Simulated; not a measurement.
# From PBE to G0W0: In2S3 (alpha (ferroelectric) quintuple layer), part 2 of 2

Wanted: the gap of In2S3 (alpha (ferroelectric) quintuple layer) with a many-body correction, and the time that it takes.

PBE, then G0W0 on it, plane waves, PAW. Known limits of the many-body steps: finite bands, screening cutoff and k mesh; no spin-orbit coupling in G0W0; d shells not analysed; screening cutoff under 40 eV in some runs; crude mesh.

So far. Step 3 (The PBE band structure): Over mesh and path the gap is 1.163 eV, from k = (0.000, 0.167, 0.000) to k = Γ. The least direct gap found is 1.239 eV, at k = Γ. The program's warnings for this run: xc potential rough in thin density.

In doubt: masses and optical values from hybrid runs of this build are listed as unsure (in some of the runs), which bears on the screening that GW takes from such a start.

## Step 4: The quasiparticle correction

G0W0 replaces the xc potential by a self-energy built once from the orbitals of the start. Levels are corrected in the window of bands that the input names, at points of the mesh.

This step: G0W0 on PBE, plane waves, PAW; PAW set soft_1.

Input file input.yaml:

```yaml
crystal:
  lattice:
    - [3.9282506476, 0.0, 0.0]
    - [-1.9641253238, 3.4019648532, 0.0]
    - [0.0, 0.0, 36.0]
  atoms:
    - { symbol: S, position: [0.0, 0.0, 0.5887196064] }
    - { symbol: In, position: [0.3333333333, 0.6666666667, 0.556910263] }
    - { symbol: S, position: [0.3333333333, 0.6666666667, 0.4899524445] }
    - { symbol: In, position: [0.6666666667, 0.3333333333, 0.4447560755] }
    - { symbol: S, position: [0.0, 0.0, 0.4112803936] }
  periodic: [true, true, false]
kpoints:
  mp_grid: { grid: [6, 6, 1] }
hamiltonian:
  xc: pbe
  pseudopotentials: { kind: paw, paw: { folder: soft_1 } }
scf:
  occupations: { method: fixed }
  convergence: { dr2_threshold: 1.0e-10 }
gw:
  n_empty_bands: 572
  ecut_chi: 65.0
  qp_bands: [v2, c2]
  qp_kpoints: band_edges
  screening: { model: contour_deformation }
```

Command:

```sh
dft run input.yaml --threads 4 --pin off --max-ram 17510MiB --backend cpu --events-out ev --progress --plain --runs-dir out
```

Numbers of over 12 decimals in the logs are rounded to 6 here.

Log:

```text
[...]
Crystal: 5 atoms, lattice volume = 481.096 Å³
Basis set: ecut = 420 eV, 9529 PW (Γ)
Bands: 27, of which v1, the nominal top of the filled ones, is band 22 counted from 1 (21 counted from 0)
Symmetry: 6 space group operations
[...]
k-points: 7 of 36 (time reversal used)
[...]
SCF iter   1: F=—  HF=-13906.014745 eV  |F-HF|=—  |Δ(HF+E_count)|=         —  Δρ=2.11e-2  dr2=4.84e0  ethr=3.10e-3  ⟨swp⟩=7.7  Hψ=1057  notcnv=0  defer=21
[...]
SCF iter  15: F=-13904.711722 eV  HF=-13904.711722 eV  |F-HF|=5.64e-11  |Δ(HF+E_count)|=  4.00e-11  Δρ=3.85e-8  dr2=1.03e-11  ethr=1.00e-12  ⟨swp⟩=19.1  Hψ=1390  notcnv=0
SCF 1 converged in 15 iterations: F = -13904.711722 eV  dr2 = 1.03e-11
[...]
G₀W₀ screening: q 1/7
[... further progress lines ...]
SCF converged after 15 iterations
Free energy (F): -13904.711722 eV
[...]
Internal energy: -13904.711722 eV  (E = F + TS)
E sigma→0 (E₀):  -13904.711722 eV
Fermi energy:    -6.335184 eV
[...]
--- Band table (eV; the first three rows and the last of 7) ---
  k-point 0: bands = [... 18 lower, -6.7156, -6.7156, -6.4113, -6.4113, -5.1723, -3.7083, -2.0897 (-2.0896°), -1.1169, ... 1 higher]
  k-point 1: bands = [... 18 lower, -7.2441, -7.1597, -6.7776, -6.3352, -4.3412, -3.0723, -2.0051 (-2.0051°), -1.2300, ... 1 higher]
  k-point 2: bands = [... 18 lower, -7.8750, -7.7441, -6.8056, -6.4054, -4.0615, -3.4856, -2.6833, -0.9164, ... 1 higher]
  k-point 6: bands = [... 18 lower, -8.3571, -8.2989, -7.6707, -6.4844, -3.4062, -3.2730, -1.8681, -0.9530, ... 1 higher]
  ° read free of the cell's end (the report's vacuum.weakly_bound_levels)
--- G₀W₀: contour deformation, 6 samples at zero and on the imaginary axis and 2 off it, 36 q-points, 572 empty bands' worth ---
  eigenvalues of the whole cell's RPA ε∞ on this k-mesh (on a slab, of 1 + 4πα/V) = 1.2104, 2.5155, 2.5155; static W/v taken at q = 0 is 0.563098
  gw.qp_kpoints: band_edges: 7 of 7 stored k-points solved, in 1 pass; an edge of the gap read off the rows below is read off those points alone
    ik  band        ε_KS         Σx   Σc(E_QP)       V_xc       Z   E_QP_lin       E_QP  E_QP is
     0    21     -6.4113   -18.6030     2.1113   -15.9677  0.7270    -6.9437    -6.9352  root
     0    22     -6.4113   -18.6030     2.1113   -15.9677  0.7270    -6.9437    -6.9352  root
     0    23     -5.1723   -10.1044    -2.8212   -13.5577  0.7713    -4.5321    -4.5403  root
     0    24     -3.7083   -10.0099    -3.3053   -14.0121  0.7728    -3.0001    -3.0115  root
     1    21     -6.7776   -17.5936     2.3698   -14.6393  0.7131    -7.3766    -7.3621  root
     1    22     -6.3352   -18.4417     2.1239   -15.7881  0.7299    -6.8732    -6.8649  root
     1    23     -4.3412   -10.5812    -3.1370   -14.4756  0.7618    -3.5691    -3.5838  root
     1    24     -3.0723   -10.4046    -3.5018   -14.6815  0.7584    -2.2780    -2.2971  root
     2    21     -6.8056   -17.5083     2.4251   -14.4957  0.7052    -7.4097    -7.3932  root
     2    22     -6.4054   -18.3870     2.1711   -15.6649  0.7296    -6.9657    -6.9565  root
     2    23     -4.0615    -9.6828    -3.3667   -13.8138  0.7677    -3.2813    -3.2972  root
     2    24     -3.4856    -9.5248    -3.4448   -13.6980  0.7650    -2.7422    -2.7572  root
     3    21     -6.7876   -17.4596     2.4397   -14.4294  0.7035    -7.3950    -7.3781  root
     3    22     -6.4607   -18.3794     2.1981   -15.6192  0.7291    -7.0326    -7.0227  root
     3    23     -4.2466    -9.3513    -3.2848   -13.3485  0.7723    -3.5215    -3.5341  root
     3    24     -3.7977    -9.6236    -3.3366   -13.6930  0.7691    -3.0510    -3.0648  root
     4    21     -6.9309   -17.8810     2.1878   -15.1301  0.7212    -7.5072    -7.4939  root
     4    22     -6.6219   -17.6762     2.3549   -14.7274  0.7163    -7.2295    -7.2158  root
     4    23     -3.7058   -10.9072    -3.4609   -15.2336  0.7531    -2.8166    -2.8404  root
     4    24     -3.0153    -9.9020    -3.5527   -14.2144  0.7556    -2.2363    -2.2556  root
     5    21     -7.1860   -17.7074     2.2762   -14.8441  0.7149    -7.7866    -7.7731  root
     5    22     -6.5420   -17.7078     2.3771   -14.7384  0.7139    -7.1481    -7.1343  root
     5    23     -3.6196   -10.3027    -3.4599   -14.5916  0.7599    -2.7699    -2.7906  root
     5    24     -3.3840    -9.5877    -3.4223   -13.7509  0.7620    -2.6269    -2.6431  root
     6    21     -7.6707   -17.7191     2.2527   -14.8832  0.7162    -8.2711    -8.2539  root
     6    22     -6.4844   -17.7124     2.4108   -14.7096  0.7119    -7.0904    -7.0765  root
     6    23     -3.4062    -8.8247    -3.3722   -12.8574  0.7678    -2.7339    -2.7457  root
     6    24     -3.2730   -10.5102    -3.6856   -15.1074  0.7536    -2.3319    -2.3614  root
```

Elapsed: 8.3 min, on 4 threads of Arm Neoverse V2, shared host; peak memory 7.2 GiB; 32 min of CPU time.

Numbers from this step:

- bands summed: 594
- plane waves in the screening matrix: 605
- q-points in the mesh: 36
- G0W0 gap over the corrected points: 2.325 eV
- k of the valence top: 0, 0.1667, 0
- k of the conduction bottom: 0, 0, 0
- starting gap on the mesh: 1.163 eV
- Z at the valence top: 0.7299
- Z at the conduction bottom: 0.7713
- least direct G0W0 gap over the corrected points: 2.395 eV

Over all 7 irreducible mesh points the G0W0 gap is 2.325 eV, from k = (0.000, 0.167, 0.000) to k = Γ. The PBE gap of this run on the mesh is 1.163 eV. The two states that bound the G0W0 gap lie that far apart at the start, so the correction of the gap is 2.325 − 1.163 = +1.162 eV.

Labels follow the order of the start: v1 is the top filled band, c1 the lowest empty one; levels that stay degenerate share a row, the window can cut a multiplet, doubted levels are not marked in this list, bands outside the window were not corrected, and the list may be a part of the corrected levels. Levels before and after the correction, in eV, zero at the valence-band top of each column:

```csv
,conduction bottom,valence top
Kohn-Sham,1.16,0.00
G0W0,2.32,0.00
```

```csv
,level,occupation,energy (eV)
Kohn-Sham,Γ v2-v1,2,-0.076
Kohn-Sham,Γ c1,0,1.163
Kohn-Sham,Γ c2,0,2.627
Kohn-Sham,(0 0.167 0) v2,2,-0.442
Kohn-Sham,(0 0.167 0) v1,2,0.000
Kohn-Sham,(0 0.167 0) c1,0,1.994
Kohn-Sham,(0 0.167 0) c2,0,3.263
G0W0,Γ v2-v1,2,-0.070
G0W0,Γ c1,0,2.325
G0W0,Γ c2,0,3.853
G0W0,(0 0.167 0) v2,2,-0.497
G0W0,(0 0.167 0) v1,2,0.000
G0W0,(0 0.167 0) c1,0,3.281
G0W0,(0 0.167 0) c2,0,4.568
```

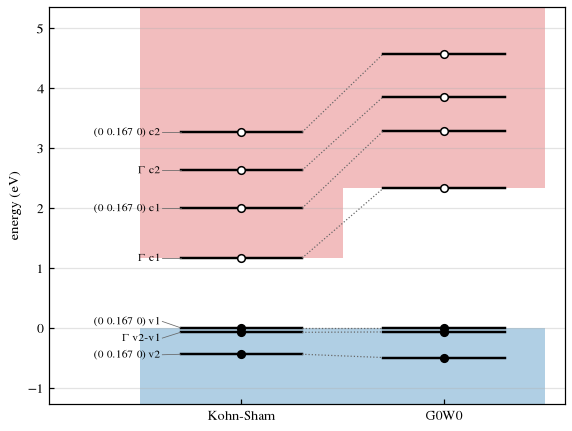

Levels before and after the correction. Shaded: valence and conduction bands. Filled marks are occupied levels, open marks empty ones.

The parts of the quasiparticle energy for the two states that bound the G0W0 gap, in eV on the run's own scale (QP = start + Σx + Σc − Vxc, with Σc at the quasiparticle energy):

```csv
edge,k,band,start,Σx,Σc,Vxc,Z,QP
valence top,"(0.000, 0.167, 0.000)",22,−6.335,−18.442,2.124,−15.788,0.730,−6.865
conduction bottom,Γ,23,−5.172,−10.104,−2.821,−13.558,0.771,−4.540
```

## Step 5: Spin-orbit coupling

This run has two-component orbitals with spin-orbit coupling.

This step: DFT, PBE with spin-orbit coupling, plane waves, PAW; PAW set soft_1.

Input file input.yaml:

```yaml
crystal:
  lattice:
    - [3.9282506476, 0.0, 0.0]
    - [-1.9641253238, 3.4019648532, 0.0]
    - [0.0, 0.0, 36.0]
  atoms:
    - { symbol: S, position: [0.0, 0.0, 0.5887196064] }
    - { symbol: In, position: [0.3333333333, 0.6666666667, 0.556910263] }
    - { symbol: S, position: [0.3333333333, 0.6666666667, 0.4899524445] }
    - { symbol: In, position: [0.6666666667, 0.3333333333, 0.4447560755] }
    - { symbol: S, position: [0.0, 0.0, 0.4112803936] }
  periodic: [true, true, false]
kpoints:
  mp_grid: { grid: [6, 6, 1] }
  band_path:
    path:
      - [0, 0, 0]
      - [0.5, 0, 0]
      - [0.3333333333333, 0.3333333333333, 0]
      - [0, 0, 0]
    npoints: 10
hamiltonian:
  xc: pbe
  pseudopotentials: { kind: paw_fr, paw: { folder: soft_1 } }
scf:
  occupations: { method: fermi_dirac, width: 0.02 }
  n_extra_bands: 10
magnetization:
  noncollinear: true
  spin_orbit: true
output:
  eigenvalues: true
  forces: true
  stress: true
  write_density: true
  write_potential: true
  elf: true
  volumetric_format: npy
```

Log:

```text
[...]
non-collinear run that drives no moment, with spin-orbit: no starting moment large enough to seed its density (crystal.atoms[].spin), no starting occupations that ask for one, no magnetisation constraint and no magnetic field, so the semilocal B_xc is pinned to zero
Crystal: 5 atoms, lattice volume = 481.096 Å³
Basis set: ecut = 420 eV, 9529 PW (Γ), exchange–correlation on 54×54×486 points (8 copies of the dense FFT grid, shifted against one another)
Bands: 54, of which v1, the nominal top of the filled ones, is band 44 counted from 1 (43 counted from 0)
Symmetry: 6 space group operations + 6 with time reversal
[...]
k-points: 7 of 36 (time reversal used)
Projection manifold: j_resolved (fully-relativistic pseudo-atomic orbitals)
[...]
SCF iter   1: F=—  HF=-13909.850426 eV  |F-HF|=—  |Δ(HF+E_count)|=         —  Δρ=2.12e-2  dr2=4.82e0  dr2_m=0.00e0 (ungated)  ethr=3.10e-3  |M|=0.00e0 ∫|m|=0.00e0 μB  |m|>n=0.0e0 m-floor=0.0e0 τ_xc=0.0e0  β_m=0.30  ⟨swp⟩=15.6  Hψ=2953  notcnv=0
[...]
spin=Noncollinear: Resta preconditioning applied to the charge; magnetization (m_x, m_y, m_z) channels mix plain (no charge-response kernel on spin).
SCF iter   2: F=—  HF=-13908.763759 eV  |F-HF|=—  |Δ(HF+E_count)|=    1.09e0  Δρ=1.19e-2  dr2=1.01e0  dr2_m=0.00e0 (ungated)  ethr=3.10e-3  |M|=0.00e0 ∫|m|=0.00e0 μB  |m|>n=0.0e0 m-floor=0.0e0 τ_xc=0.0e0  β_m=0.37  ⟨swp⟩=4.7  Hψ=874  notcnv=0  defer=30
[...]
SCF iter  10: F=-13908.560569 eV  HF=-13908.560569 eV  |F-HF|=2.63e-9  |Δ(HF+E_count)|=   2.16e-7  Δρ=2.54e-6  dr2=5.33e-8  dr2_m=0.00e0 (ungated)  ethr=2.27e-10  |M|=0.00e0 ∫|m|=0.00e0 μB  |m|>n=0.0e0 m-floor=0.0e0 τ_xc=0.0e0  ⟨swp⟩=31.3  Hψ=5176  notcnv=0
SCF 1 converged in 10 iterations: F = -13908.560569 eV  dr2 = 5.33e-8
[...]
SCF converged after 10 iterations
Magnetization: |M| = 0.0000 μB,  M = (+0.0000, +0.0000, +0.0000) μB
Absolute magnetization: 0.0000 μB (∫|m|)
  site 0: m = (+0.0000, +0.0000, +0.0000) μB, |m| = 0.0000 μB  (R = 1.05 Å)
  site 1: m = (+0.0000, +0.0000, +0.0000) μB, |m| = 0.0000 μB  (R = 0.99 Å)
  site 2: m = (+0.0000, +0.0000, +0.0000) μB, |m| = 0.0000 μB  (R = 0.99 Å)
  site 3: m = (+0.0000, +0.0000, +0.0000) μB, |m| = 0.0000 μB  (R = 1.06 Å)
  site 4: m = (+0.0000, +0.0000, +0.0000) μB, |m| = 0.0000 μB  (R = 1.06 Å)
Free energy (F): -13908.560569 eV
[...]
Internal energy: -13908.560569 eV  (E = F + TS)
E sigma→0 (E₀):  -13908.560569 eV
Fermi energy:    -5.733211 eV
[...]
--- Forces (eV/Å), atoms counted from 1 ---
  atom   1  S     -0.00000000     0.00000000    -0.00564971
  atom   2  In     0.00000000    -0.00000000     0.00130670
  atom   3  S     -0.00000000     0.00000000    -0.00073044
  atom   4  In     0.00000000     0.00000000    -0.00245257
  atom   5  S      0.00000000    -0.00000000     0.00757920
  max |Σ_I F_I| component: 5.32e-5 eV/Å
--- 2D stress c σ (N/m, compression-positive) ---
       -0.011537      -0.000000       0.000000
       -0.000000      -0.011537       0.000000
        0.000000       0.000000       0.000000
  P = ½ c Tr σ = -0.0115 N/m
--- Band table (eV; the first three rows and the last of 7) ---
  k-point 0: bands = [... 40 lower, -6.4366, -6.4366, -6.3831, -6.3831, -5.1704, -5.1704, -3.7084, -3.7084, ... 6 higher]
  k-point 1: bands = [... 40 lower, -6.7882, -6.7619, -6.3336, -6.3320, -4.3401, -4.3374, -3.0901, -3.0558, ... 6 higher]
  k-point 2: bands = [... 40 lower, -6.8111, -6.7995, -6.4036, -6.4026, -4.0660, -4.0544, -3.4900, -3.4773, ... 6 higher]
  k-point 6: bands = [... 40 lower, -7.6706, -7.6679, -6.4883, -6.4789, -3.4279, -3.3861, -3.2782, -3.2586, ... 6 higher]
  ° read free of the cell's end (the report's vacuum.weakly_bound_levels)
```

Wall time 52 s (4 threads); peak memory 2.1 GiB; 3.4 min of CPU time.

Numbers from this step:

```
filled bands                    : 44
gap                             : 1.162 eV
valence top at                  : k = (0.000, 0.167, 0.000)
conduction bottom at            : Γ
least direct gap                : 1.213 eV
cell height                     : 36 Å
thickness between outer atoms   : 6.388 Å
ionisation potential (top face) : 5.625 eV
electron affinity (top face)    : 4.463 eV
```

Over mesh and path the gap is 1.162 eV, from k = (0.000, 0.167, 0.000) to k = Γ. The least direct gap found is 1.213 eV, at k = Γ. PBE+SOC against PBE: 1.162 − 1.163 = −0.001 eV, with the same mesh, set of files (read in its fully relativistic form for the spin-orbit run) and cutoff, and both edges at the same k points.

## Step 6: Side by side

Each gap is the least one over the points named; times are wall times on shared hosts, not benchmarks. A G0W0 time includes the run's own self-consistent start. Rows marked * are further runs, not shown as steps, whose inputs differ from the G0W0 step on the same start in the columns given; solver thresholds can differ too.

```csv
level,mesh,"files, cutoff","bands summed, screening",points,gap (eV),valence top,conduction bottom,least direct gap (eV),time
PBE,6×6×1,"soft_1 PAW, 420 eV",-,mesh and path,1.163,"(0.000, 0.167, 0.000)",Γ,1.239,7 s
PBE+SOC,6×6×1,"soft_1 PAW, 420 eV",-,mesh and path,1.162,"(0.000, 0.167, 0.000)",Γ,1.213,52 s
G0W0@PBE*,6×6×1,"soft_1 PAW, 420 eV","116, 19.5 eV",all 7 irreducible mesh points,2.380,"(0.000, 0.167, 0.000)",Γ,2.456,34 s
G0W0@PBE*,6×6×1,"soft_1 PAW, 420 eV","288, 39 eV",all 7 irreducible mesh points,2.295,"(0.000, 0.167, 0.000)",Γ,2.370,1.9 min
G0W0@PBE,6×6×1,"soft_1 PAW, 420 eV","594, 65 eV",all 7 irreducible mesh points,2.325,"(0.000, 0.167, 0.000)",Γ,2.395,8.3 min
G0W0@PBE*,3×3×1,"soft_1 PAW, 420 eV","288, 39 eV",all 3 irreducible mesh points,2.029,"(0.000, 0.333, 0.000)",Γ,2.043,33 s
```

## Step 7: What came out

```yaml
pbe_gap_over_mesh_and_path: 1.163 eV, from k = (0.000, 0.167, 0.000) to k = Γ
g0w0_pbe_gap_over_all_7_irreducible_mesh_points: 2.325 eV, from k = (0.000, 0.167, 0.000) to k = Γ
pbe_soc_gap_over_mesh_and_path: 1.162 eV
gw_settings: 6×6×1 mesh, 572 empty bands, screening to 65 eV, PAW set soft_1 files
known_limits: finite bands, screening cutoff and k mesh; no spin-orbit coupling in G0W0; d shells not analysed; screening cutoff under 40 eV in some runs; crude mesh
```

Over all 7 irreducible mesh points the G0W0 gap is 2.325 eV, from k = (0.000, 0.167, 0.000) to k = Γ. The PBE gap of this run on the mesh is 1.163 eV. The two states that bound the G0W0 gap lie that far apart at the start, so the correction of the gap is 2.325 − 1.163 = +1.162 eV. The valence state moves by −6.865 − (−6.335) = −0.530 eV and the conduction state by −4.540 − (−5.172) = +0.632 eV, on the run's own scale; with 116 bands the edge states move by −0.121 and +1.096 eV, so the split between the edges depends on the bands and cutoff. Both edges that PBE shows over mesh and path lie at k points where levels were corrected. Levels at other points were not corrected, so a lower G0W0 gap elsewhere in the zone is not ruled out. From 116 bands and 19.5 eV to 594 bands and 65 eV the gap moves by 2.325 − 2.380 = −0.055 eV (rung by rung 2.380, 2.295, 2.325 eV); bands and screening cutoff rise together, so their parts are not told apart. The gap turns back along the series (2.380, 2.295, 2.325 eV), so no line is drawn and the limit is not known. With the 3×3×1 mesh in place of the 6×6×1 mesh and all else as in the G0W0@PBE row with 288 bands, the gap differs by 2.029 − 2.295 = −0.266 eV, and that of the start by 1.228 − 1.163 = +0.065 eV; an edge lies at another k point, so this need not be the shift of one pair of states. G0W0 on other starts in this series, not shown as steps and not all at these settings: 2.735 eV on HSE06 (6×6×1, soft_1 PAW, 288 bands, 39 eV). PBE+SOC against PBE: 1.162 − 1.163 = −0.001 eV, with the same mesh, set of files (read in its fully relativistic form for the spin-orbit run) and cutoff, and both edges at the same k points. What spin-orbit coupling does to the G0W0 levels was not computed, so no sum with the G0W0 gap is formed. The G0W0 runs are scalar-relativistic. One-shot GW is known to converge slowly in bands for compounds with shallow d shells. The cell holds In; the filling of the d shell and its place against the gap were not analysed here. G0W0 is shown with one set of atomic data (soft_1 PAW), so the error from the files is not known here. A screening cutoff under 40 eV is crude: G0W0@PBE with 116 bands at 19.5 eV and G0W0@PBE with 288 bands at 39 eV. The 3×3×1 mesh is crude for this cell: the images of its supercell lie only 12 Å apart. Failed or unusable runs on PBE in this series, left out of the table: G0W0@PBE (6×6×1 mesh, soft_1 PAW files, 420 eV, 1051 empty bands) reached its time limit after 25 min.

[Paths, hosts, dates, memory and timing lines, banners, echoed tables and standing remarks are left out of the program output.]

[Logs are printed without paths, hosts, clocks, repeated set-up lines and the standing remarks that a program may print on its own settings, such as how far it seeks lower states.]

[Runs of the session that timed out or met a known fault of the program may be left out.]

[Cells called generated may have been cut or substituted from an entry of the Crystallography Open Database or the Materials Project.]

[Hosts, paths, dates, database ids (printed as entryN), source tags and the programs' standing remarks are cut or masked in the printed files.]
